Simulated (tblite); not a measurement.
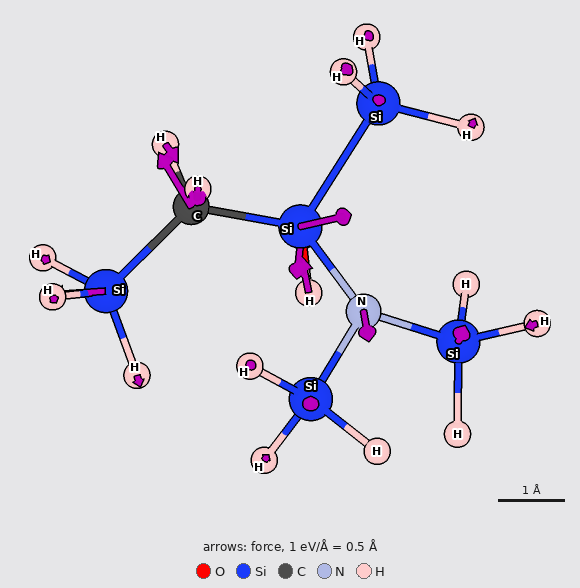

Starting geometry of CH$_{15}$NOSi$_{5}$ with the computed forces as purple arrows. A ball-and-stick model, seen face on.

Theory: GFN2-xTB geometry optimisation, gas phase in tblite. 

Is this structure relaxed? If not, where do the atoms go?

It isn't relaxed: the largest force vector, on a Si atom, is 2.69 eV/Å. The final displacements have little in common with the starting forces (cosine between the two patterns 0.08). After 265 geometry steps the energy has fallen by 90.7 kJ/mol. The atom that moves furthest after the best rigid fit is an H atom (2.52 Å). Largest moves by element: H 2.52 Å, Si 1.19 Å, O 0.58 Å, C 0.31 Å, N 0.23 Å. Among the contacts that change: O–Si 1.731 → 1.632 Å, C–Si 1.827 → 1.910 Å, C–Si 1.841 → 1.895 Å, N–Si 1.787 → 1.736 Å. Bond angles that change, for instance: Si–Si–C 105.0° → 116.6°, C–Si–N 117.4° → 106.4°, Si–O–H 111.9° → 121.4°. Among other motions, groups turn about C–Si by about 45°, O–Si by about 35°. Cost: 6.5 s on 1 thread of Arm Neoverse N1, on a shared host.
